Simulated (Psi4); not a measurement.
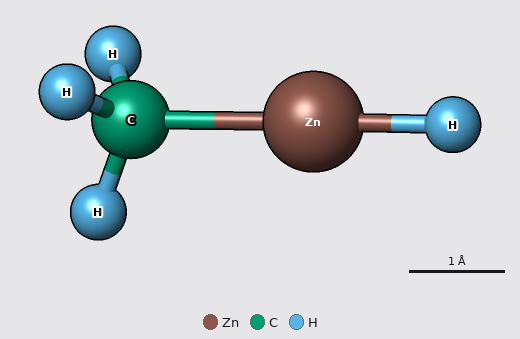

*The input geometry (ball-and-stick view, seen at a tilt). Sticks mark near contacts.*

**Single-point calculation, with input and output: CH4Zn**

The run: single-point calculation of CH4Zn, SMILES [H][Zn][CH3]. Method and program: MP2/aug-pcseg-0, RHF (Psi4 1.11).

The geometry comes from this level: GFN2-xTB.

**What the program printed**
```
Psi4 1.11 release

    SCF Algorithm Type (re)set to DF.

   => Loading Basis Set <=

    Name: AUG-PCSEG-0
    Role: ORBITAL
    Keyword: BASIS

         ---------------------------------------------------------
                                   SCF
                              RHF Reference
                        1 Threads,   1525 MiB Core
         ---------------------------------------------------------

  ==> Geometry <==

    Molecular point group: c1
    Full point group: C1

    Geometry (in Angstrom), charge = 0, multiplicity = 1:

       Center              X                  Y                   Z               Mass
    ------------   -----------------  -----------------  -----------------  -----------------
         ZN          -0.003274128618     0.002648482777    -0.373439922897    63.929142010000
         C            0.012845871382    -0.009591517223     1.633650077103    12.000000000000
         H           -0.425114128618     0.886548482777     2.065570077103     1.007825032230
         H            1.019155871382    -0.081171517223     2.038150077103     1.007825032230
         H           -0.541354128618    -0.848511517223     2.047700077103     1.007825032230
         H            0.002045871382    -0.010661517223    -1.914679922897     1.007825032230

  Running in c1 symmetry.

  Rotational constants: A =      5.53029  B =      0.28632  C =      0.28632 [cm^-1]
  Rotational constants: A = 165793.84652  B =   8583.66268  C =   8583.58261 [MHz]
  Nuclear repulsion =   86.865248016351075

  Charge       = 0
  Multiplicity = 1
  Electrons    = 40
  Nalpha       = 20
  Nbeta        = 20

  ==> Algorithm <==

  SCF Algorithm Type is DF.
  DIIS enabled.
  MOM disabled.
  Fractional occupation disabled.
  Guess Type is SAD.
  Energy threshold   = 1.00e-08
  Density threshold  = 1.00e-08
  Integral threshold = 1.00e-12

  ==> Primary Basis <==

  Basis Set: AUG-PCSEG-0
    Blend: AUG-PCSEG-0
    Number of shells: 32
    Number of basis functions: 58
    Number of Cartesian functions: 61
    Spherical Harmonics?: true
    Max angular momentum: 2

   => Loading Basis Set <=

    Name: DEF2-UNIVERSAL-JFIT
    Role: JKFIT
    Keyword: DF_BASIS_SCF

  ==> Integral Setup <==

  DFHelper Memory: AOs need 0.005 GiB; user supplied 1.118 GiB.
  SCF_SUBTYPE=INCORE selected. In-core MEM_DF algorithm will be used.
  Using in-core AOs.

  ==> MemDFJK: Density-Fitted J/K Matrices <==

    J tasked:                   Yes
    K tasked:                   Yes
    wK tasked:                   No
    Memory [MiB]:              1144
    Algorithm:                 Core
    Schwarz Cutoff:           1E-12
    Mask sparsity (%):       0.2973
    Fitting Condition:        1E-10

   => Auxiliary Basis Set <=

  Basis Set: DEF2-UNIVERSAL-JFIT
    Blend: DEF2-UNIVERSAL-JFIT
    Number of shells: 58
    Number of basis functions: 182
    Number of Cartesian functions: 227
    Spherical Harmonics?: true
    Max angular momentum: 4

    Using symmetric orthogonalization.
  Minimum eigenvalue in the overlap matrix is 1.0855581021E-03.
  Reciprocal condition number of the overlap matrix is 1.3353144405E-04.

  ==> Pre-Iterations <==

  SCF Guess: Superposition of Atomic Densities via on-the-fly atomic UHF (no occupation information).

   -------------------------
    Irrep   Nso     Nmo
   -------------------------
     A         58      58
   -------------------------
    Total      58      58
   -------------------------

  ==> Iterations <==

                           Total Energy        Delta E     RMS |[F,P]|

   @DF-RHF iter SAD: -1796.86534931180927   -1.79687e+03   0.00000e+00
   @DF-RHF iter   1: -1799.22301802413972   -2.35767e+00   4.53471e-02 ADIIS/DIIS
   @DF-RHF iter   2: -1752.79927590776879    4.64237e+01   1.17869e-01 ADIIS
   @DF-RHF iter   3: -1799.71470862963224   -4.69154e+01   4.58568e-02 ADIIS/DIIS
   @DF-RHF iter   4: -1800.93466896373889   -1.21996e+00   5.43029e-03 ADIIS/DIIS
   @DF-RHF iter   5: -1800.95677100126500   -2.21020e-02   1.09273e-03 ADIIS/DIIS
   @DF-RHF iter   6: -1800.95781974635702   -1.04875e-03   5.38941e-04 ADIIS/DIIS
   @DF-RHF iter   7: -1800.95807565020345   -2.55904e-04   5.09469e-05 DIIS
   @DF-RHF iter   8: -1800.95808042349699   -4.77329e-06   8.67166e-06 DIIS
   @DF-RHF iter   9: -1800.95808068073529   -2.57238e-07   2.80537e-06 DIIS
   @DF-RHF iter  10: -1800.95808068888959   -8.15430e-09   2.84618e-07 DIIS
   @DF-RHF iter  11: -1800.95808068907627   -1.86674e-10   6.72192e-08 DIIS
   @DF-RHF iter  12: -1800.95808068907627    0.00000e+00   5.28827e-09 DIIS
  Energy and wave function converged.

  ==> Post-Iterations <==

    Orbital Energies [Eh]
    ---------------------

    Doubly Occupied:

       1A   -350.040403     2A    -42.145280     3A    -37.652217
       4A    -37.649912     5A    -37.649912     6A    -11.190269
       7A     -5.519941     8A     -3.539421     9A     -3.525052
      10A     -3.525045    11A     -0.908429    12A     -0.796672
      13A     -0.796594    14A     -0.796066    15A     -0.795963
      16A     -0.795443    17A     -0.524735    18A     -0.524637
      19A     -0.454384    20A     -0.378934

    Virtual:

      21A      0.027821    22A      0.058512    23A      0.065143
      24A      0.065201    25A      0.100840    26A      0.101007
      27A      0.113437    28A      0.156063    29A      0.179054
      30A      0.203419    31A      0.203937    32A      0.231399
      33A      0.351873    34A      0.352039    35A      0.360349
      36A      0.423775    37A      0.453831    38A      0.454851
      39A      0.456863    40A      0.514855    41A      0.516080
      42A      0.638462    43A      0.642836    44A      0.643771
      45A      0.863393    46A      1.085857    47A      1.086542
      48A      1.159165    49A      1.268950    50A      1.307622
      51A      1.308084    52A      1.332720    53A      1.428482
      54A      2.343602    55A      2.343716    56A      2.383798
      57A      2.384032    58A      2.496076

    Final Occupation by Irrep:
              A
    DOCC [    20 ]
    NA   [    20 ]
    NB   [    20 ]

  @DF-RHF Final Energy: -1800.95808068907627

   => Energetics <=

    Nuclear Repulsion Energy =             86.8652480163510745
    One-Electron Energy =               -2697.2280367852599738
    Two-Electron Energy =                 809.4047080798326306
    Total Energy =                      -1800.9580806890762688

Computation Completed

Properties will be evaluated at   0.000000,   0.000000,   0.000000 [a0]

Properties computed using the SCF density matrix

 Multipole Moments:

 ------------------------------------------------------------------------------------
     Multipole            Electronic (a.u.)      Nuclear  (a.u.)        Total (a.u.)
 ------------------------------------------------------------------------------------

 L = 1.  Multiply by 2.5417464519 to convert [e a0] to [Debye]
 Dipole X            :         -0.0744561            0.0634662           -0.0109899
 Dipole Y            :          0.0745840           -0.0602647            0.0143194
 Dipole Z            :         -5.2800593            5.3582109            0.0781515
 Magnitude           :                                                    0.0802090

 ------------------------------------------------------------------------------------

	total time  =          1 seconds =       0.02 minutes

  //>>>>>>>>>>>>>>>>>>>>>>>>>>>>>>>>>>>//
  //               DFMP2               //
  //<<<<<<<<<<<<<<<<<<<<<<<<<<<<<<<<<<<//

   => Loading Basis Set <=

    Name: (AUG-PCSEG-0 AUX)
    Role: RIFIT
    Keyword: DF_BASIS_MP2

	 --------------------------------------------------------
	                          DF-MP2
	      2nd-Order Density-Fitted Moller-Plesset Theory
	              RMP2 Wavefunction,   1 Threads

	 --------------------------------------------------------

   => Auxiliary Basis Set <=

  Basis Set: (AUG-PCSEG-0 AUX)
    Blend: DEF2-SV_P_-RI
    Number of shells: 66
    Number of basis functions: 198
    Number of Cartesian functions: 235
    Spherical Harmonics?: true
    Max angular momentum: 4

	 --------------------------------------------------------
	                 NBF =    58, NAUX =   198
	 --------------------------------------------------------
	   CLASS    FOCC     OCC    AOCC    AVIR     VIR    FVIR
	   PAIRS      10      20      10      38      38       0
	 --------------------------------------------------------

	-----------------------------------------------------------
	 ==================> DF-MP2 Energies <====================
	-----------------------------------------------------------
	 Reference Energy          =   -1800.9580806890762688 [Eh]
	 Singles Energy            =      -0.0000000000000000 [Eh]
	 Same-Spin Energy          =      -0.1122637894170958 [Eh]
	 Opposite-Spin Energy      =      -0.2538347244407800 [Eh]
	 Correlation Energy        =      -0.3660985138578758 [Eh]
	 Total Energy              =   -1801.3241792029341468 [Eh]
	-----------------------------------------------------------
	 ================> DF-SCS-MP2 Energies <==================
	-----------------------------------------------------------
	 SCS Same-Spin Scale       =       0.3333333333333333 [-]
	 SCS Opposite-Spin Scale   =       1.2000000000000000 [-]
	 SCS Same-Spin Energy      =      -0.0374212631390319 [Eh]
	 SCS Opposite-Spin Energy  =      -0.3046016693289360 [Eh]
	 SCS Correlation Energy    =      -0.3420229324679679 [Eh]
	 SCS Total Energy          =   -1801.3001036215441673 [Eh]
	-----------------------------------------------------------

	total time  =          0 seconds =       0.00 minutes
```

**Standard output**
```
mp2/aug-pcseg-0 energy: -1801.3241792029 Eh
```

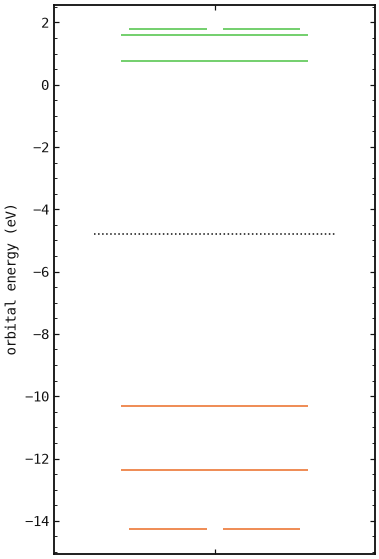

*Orbital energies near the frontier (SCF reference); the dotted line parts filled from empty levels, and levels within 0.02 eV of each other stand side by side.*

Highest filled −10.31 eV, lowest empty 0.76 eV, 11.07 eV apart.

This output came from the following input.

**The input (job.py)**
```python
import psi4

psi4.set_memory(1600000000)
psi4.set_num_threads(1)
psi4.set_output_file('output.dat', False)

with open('ch4zn.xyz') as f:
    atoms = ''.join(f.readlines()[2:])
geom = psi4.geometry('0 1\n' + atoms + '')

psi4.set_options({
    'reference': 'rhf',
    'freeze_core': True,
    'mp2_type': 'df',
    'df_basis_scf': 'def2-universal-jfit',
    'cachelevel': 1,
    's_orthogonalization': 'symmetric',
})

E, wfn = psi4.energy("mp2/aug-pcseg-0", return_wfn=True)
print(f'mp2/aug-pcseg-0 energy: {E:.10f} Eh')
```

**File ch4zn.xyz**
```
6
CH4Zn
Zn    -0.013990     0.012770    -1.289600
C      0.002130     0.000530     0.717490
H     -0.435830     0.896670     1.149410
H      1.008440    -0.071050     1.121990
H     -0.552070    -0.838390     1.131540
H     -0.008670    -0.000540    -2.830840
```

Launch command:
```bash
python job.py
```

**Summary**

- outcome: converged
- total energy: −1801.324179 hartree
- SCF energy: −1800.958081 hartree
- MP2 energy: −1801.324179 hartree
- correlation energy: −0.366099 hartree
- basis functions: 58
- HOMO of the SCF reference: −10.31 eV
- LUMO of the SCF reference: 0.76 eV
- hardware: 1 thread of AMD EPYC (Zen 5), 64 GiB of memory available, shared host
- wall time: 1.1 s
- peak memory: 0.2 GiB

**Remarks**

Settings chosen away from the usual ones: df_basis_scf set to def2-universal-jfit; cachelevel set to 1; s_orthogonalization set to symmetric. These settings are looser than, or depart from, a standard set-up, so the numbers are not reference values for this system. The record of the run, not the program, notes: Coulomb fitting set used for exchange.
